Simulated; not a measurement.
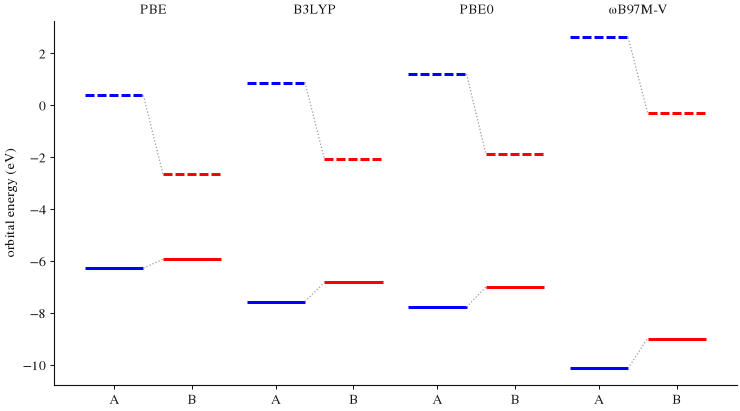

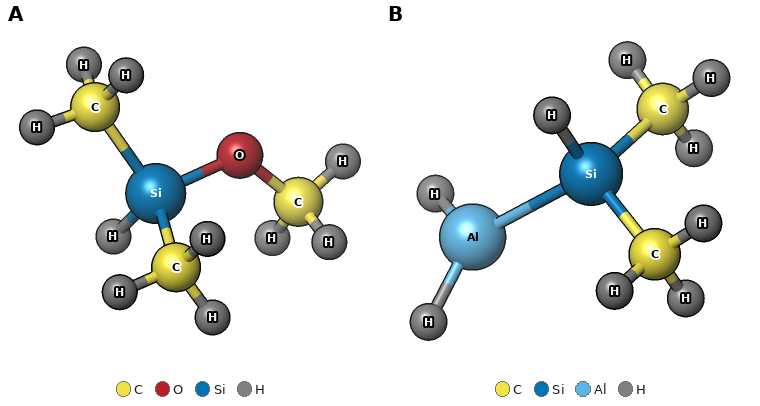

One change: A, C₃H₁₀OSi (SMILES CO[SiH](C)C), becomes B, C₂H₉AlSi (SMILES C[SiH](C)[AlH2]). CH₃O (bound through O) on Si is replaced by AlH₂. HOMO (solid) and LUMO (dashed) computed in def2-TZVPP at PBE0-D4/def2-TZVP geometries, both minima by their frequencies, gas phase. Empty levels above zero depend strongly on the basis.

What does the change do to HOMO and LUMO?

Answer. PBE: the HOMO rises by 0.34 eV, the LUMO falls by 3.02 eV, and the separation goes from 6.66 to 3.29 eV. B3LYP: the HOMO rises by 0.74 eV, the LUMO falls by 2.95 eV, and the separation goes from 8.44 to 4.75 eV. PBE0: the HOMO rises by 0.78 eV, the LUMO falls by 3.09 eV, and the separation goes from 8.97 to 5.11 eV. ωB97M-V: the HOMO rises by 1.14 eV, the LUMO falls by 2.89 eV, and the separation goes from 12.74 to 8.70 eV.

Do the functionals agree on the effect?

Answer. They agree on the direction for both levels; the HOMO shift lies between 0.34 and 1.14 eV and the LUMO shift between −3.09 and −2.89 eV, while the separations themselves differ by up to 6.1 eV between functionals.

Caveats: one conformer of each flexible molecule.
